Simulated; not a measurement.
# H7NOSi: the cost of one run

Program: an electronic-structure code. Level of theory: RKS PBE-D4/6-31G*. These are calculated values, not measurements.

**1. The system as given**

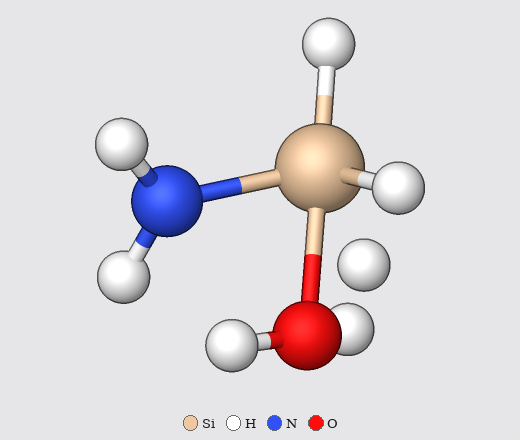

Start, viewed from a chosen angle; silicon light orange, hydrogen white, nitrogen blue, oxygen red.

As a file:

```xyz
10

Si    0.0000    0.0000    0.0000
H     0.0000    0.0000    1.8100
H     1.3768    0.0000   -0.4862
H    -0.6877    1.1914   -0.4862
N    -0.8572   -1.4851   -0.6061
H    -1.3922   -2.1014    0.0704
H    -0.8219   -1.7344   -1.6357
O    -1.8790    0.0000    0.6243
H    -2.4241   -0.6297    0.0530
H    -0.9605    0.0000    1.7351
```

**2. A restrained relaxation towards end A**

Springs on the bonds that form and break draw the guess towards this end; the thresholds are loose.

Input file input.yaml:

```yaml
crystal:
  periodic: [false, false, false]
  atoms:
    - { symbol: Si, position_ang: [0.0, 0.0, 0.0] }
    - { symbol: H, position_ang: [0.0, 0.0, 1.81] }
    - { symbol: H, position_ang: [1.3768, 0.0, -0.4862] }
    - { symbol: H, position_ang: [-0.6877, 1.1914, -0.4862] }
    - { symbol: "N", position_ang: [-0.8572, -1.4851, -0.6061] }
    - { symbol: H, position_ang: [-1.3922, -2.1014, 0.0704] }
    - { symbol: H, position_ang: [-0.8219, -1.7344, -1.6357] }
    - { symbol: O, position_ang: [-1.879, 0.0, 0.6243] }
    - { symbol: H, position_ang: [-2.4241, -0.6297, 0.053] }
    - { symbol: H, position_ang: [-0.9605, 0.0, 1.7351] }
basis:
  gaussian: { orbitals: "6-31G*" }
hamiltonian:
  xc: pbe
  dispersion: d4
relax:
  f_tol: 0.15
  max_steps: 25
  restrain:
    - { distance: [0, 7], at: 2.88, k: 30.0 }
    - { distance: [9, 1], at: 1.86, k: 30.0 }
    - { distance: [0, 1], at: 1.46, k: 30.0 }
    - { distance: [9, 7], at: 1.01, k: 30.0 }
```

The run is started by

```sh
$ dft run input.yaml --threads 1 --pin off --max-ram 2048MiB --backend cpu --events-out ev --progress --plain --runs-dir out
```

Q: Estimate wall time and peak memory on 1 thread of Arm Neoverse V1, shared host.

About 29 s, with a peak of 0.13 GiB.
